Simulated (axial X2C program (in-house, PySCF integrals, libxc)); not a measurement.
# Run report: HsC⁺, relativistic diatomic calculation

- system: HsC⁺, single determinant with M_S = 3/2 and |Λ| = 0.
- method: PBE0, spin-free X2C-1e, Hs dyall-v3z, C dyall-v3z (cores contracted) (axial X2C program (in-house, PySCF integrals, libxc))

Input file:
```
{"zs": [108, 6], "q": 1, "bas": ["dyall-v3z", "dyall-v3z"], "levels": ["PBE0", "HF", "BP86", "TPSS"], "cc": false, "r0": 1.92, "npts": 10, "nst": 2, "ntry": 6}
```

The line is the task of a batch: nuclear charges, charge, bases, the levels to run, a first guess of the distance and further settings. This report covers PBE0 without spin-orbit coupling. The log is that of the reference distance 1.778 Å, started from orbitals converged before.

Hardware: 1 thread of Arm Neoverse N1, 98 GiB of memory available, shared host.

The run was one of a batch that the task file lists, launched with:
```bash
python <driver script> task.json out
```

The program's output:
```
spin-free X2C-1e  PBE0
basis functions 245  fitting functions 1197  grid points 5075
iter        total energy     max residual
   1     -42653.341602415     2.67e-05
   2     -42653.341602422     1.45e-05
converged
one-electron -57836.61886944  Coulomb 15660.95816717  exact exchange -164.36586125  xc functional -506.17602466  nuclear repulsion 192.86098576
```

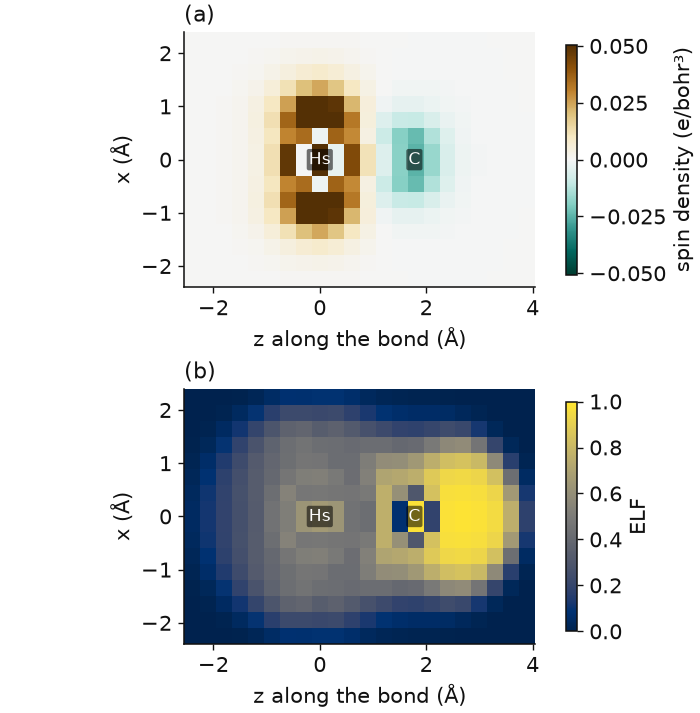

(a) spin density; (b) electron localisation function, in a plane that holds the axis, at 1.78 Å, on points 0.3 Å apart (one half computed, the other mirrored); the structure near the nuclei is finer than these points.

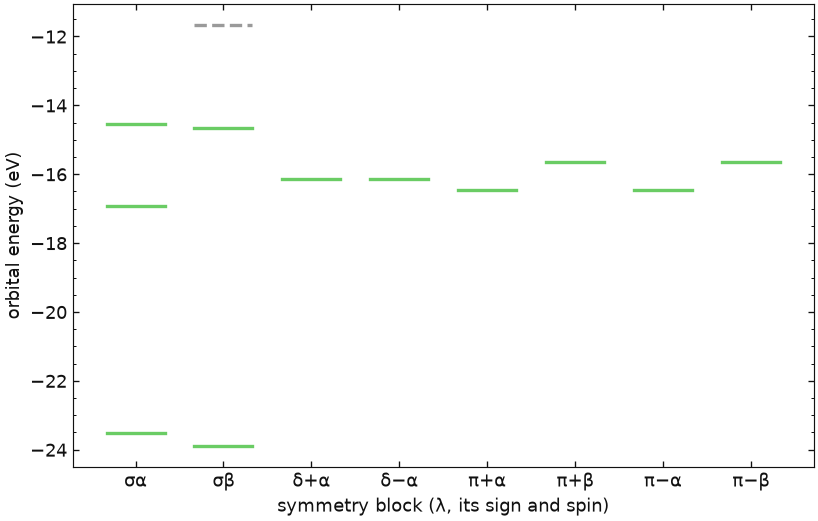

Orbital energies near the frontier at 1.78 Å, filled (solid) and empty (dashed); a label such as π−α means λ = −1 and α spin. The highest filled orbital (σα; 43 % C p, 18 % C s) lies at −14.55 eV, the lowest empty one (σβ; 54 % Hs s, 32 % Hs d) at −11.68 eV.

What the run reported:

- outcome: not converged in a step after the SCF shown
- largest ⟨S²⟩ along the curve: 3.83
- wall time: 8.7 s
- peak memory: 0.47 GiB

What went wrong:

The SCF whose log is shown converged, but a later step did not. The run therefore gave no full result.
